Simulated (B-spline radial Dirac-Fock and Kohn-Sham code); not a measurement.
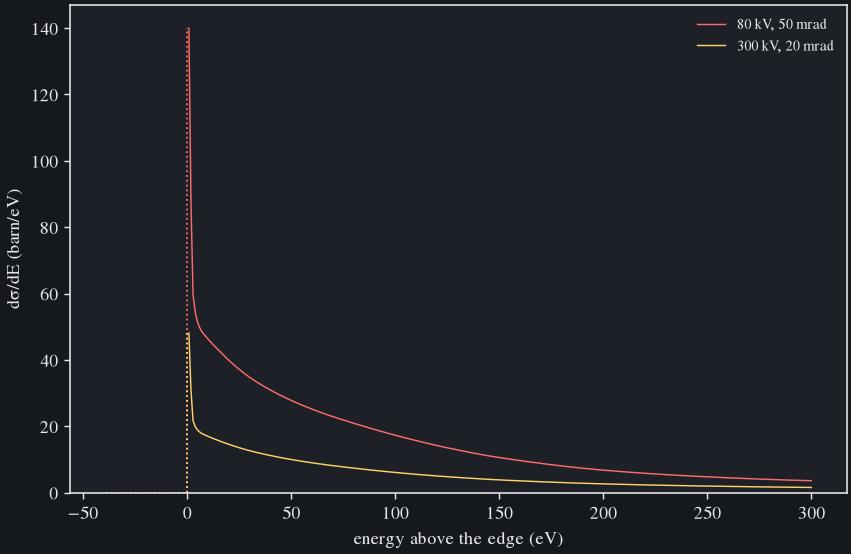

Energy-differential cross section of an inner-shell edge in electron energy loss, for the beam voltage and collection angle in the key. It refers to neutral radium, O1 (5s) edge at 254.0 eV. Method: the first Born approximation on oscillator strengths in a Dirac–Hartree–Slater potential with a Latter tail, continuum alone (no white lines or fine structure) (computed with a radial B-spline solver).

The spectrum shows a saw-tooth edge that is largest at threshold: 140 b/eV just above threshold, 140 b/eV at most and 3.6 b/eV 300 eV higher, for 80 kV, 50 mrad. Integrated over the first 100 eV that is 3210 b. For 300 kV, 20 mrad the peak is 48 b/eV.
